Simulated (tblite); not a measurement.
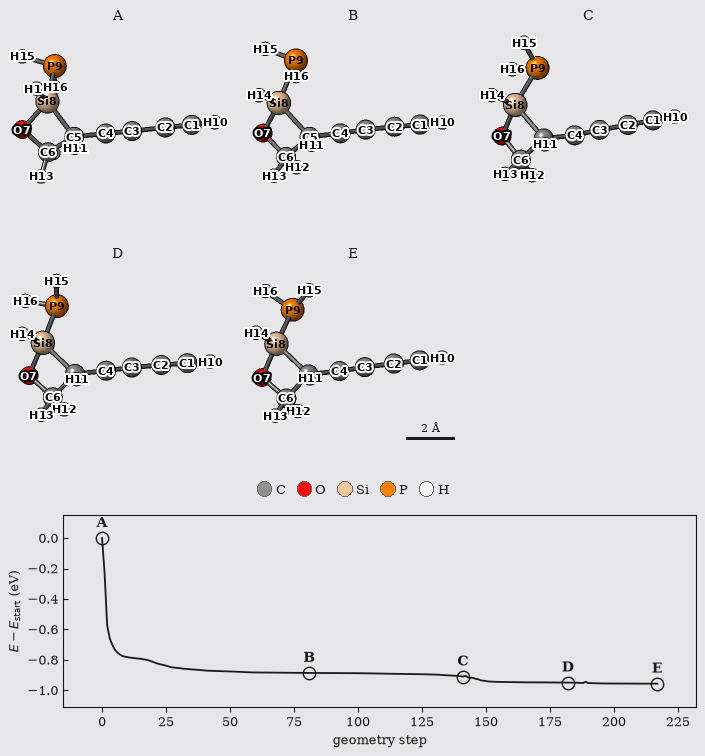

Frames of a relaxation of C₆H₇OPSi, marked on the history of the run. A ball-and-stick model, seen at a tilt.

The calculation used GFN2-xTB geometry optimisation, gas phase in tblite. 

> What happens along the run?

H15 moves most after the best rigid fit: 2.23 Å. Largest moves by element: H 2.23 Å, O 0.74 Å, Si 0.60 Å, P 0.58 Å, C 0.43 Å. Near-neighbour distances that change, for instance: C2–C3 1.535 → 1.357 Å, C5–Si8 1.854 → 1.935 Å, Si8–P9 2.182 → 2.230 Å, P9–H15 1.422 → 1.385 Å. Bond angles that change, for instance: P9–Si8–H14 115.8° → 120.5°, Si8–C5–H11 112.4° → 116.4°, Si8–P9–H15 98.0° → 94.2°. Among other motions, torsion angles change about Si8–P9 by about 135°, C5–C6 by about 20°, C6–O7 by about 20°. The energy falls by 0.956 eV in 217 geometry steps. From step 0 to 81: H12 moves most (0.75 Å), energy −0.886 eV. From step 81 to 141: H15 moves most (1.14 Å), energy −0.024 eV. From step 141 to 182: H16 moves most (0.78 Å), energy −0.040 eV. From step 182 to 217: H15 moves most (0.82 Å), energy −0.007 eV.

| step | E − E(0), eV |
| --- | --- |
| 0 | 0.0000 |
| 1 | -0.2317 |
| 2 | -0.5728 |
| 3 | -0.6589 |
| 4 | -0.7000 |
| 5 | -0.7333 |
| 6 | -0.7524 |
| 7 | -0.7651 |
| 8 | -0.7752 |
| 9 | -0.7790 |
| 10 | -0.7829 |
| 21 | -0.8204 |
| 32 | -0.8585 |
| 43 | -0.8718 |
| 54 | -0.8786 |
| 64 | -0.8833 |
| 75 | -0.8852 |
| 86 | -0.8864 |
| 97 | -0.8871 |
| 108 | -0.8896 |
| 119 | -0.8932 |
| 130 | -0.8966 |
| 141 | -0.9096 |
| 152 | -0.9429 |
| 163 | -0.9471 |
| 173 | -0.9482 |
| 184 | -0.9496 |
| 195 | -0.9549 |
| 206 | -0.9559 |
| 217 | -0.9564 |

The GFN2-xTB geometry optimisation behind this (16 atoms in its input) took 2 s on one thread of Arm Neoverse V1, with a peak memory of 0.18 GiB. The host was shared, so the time is rough.
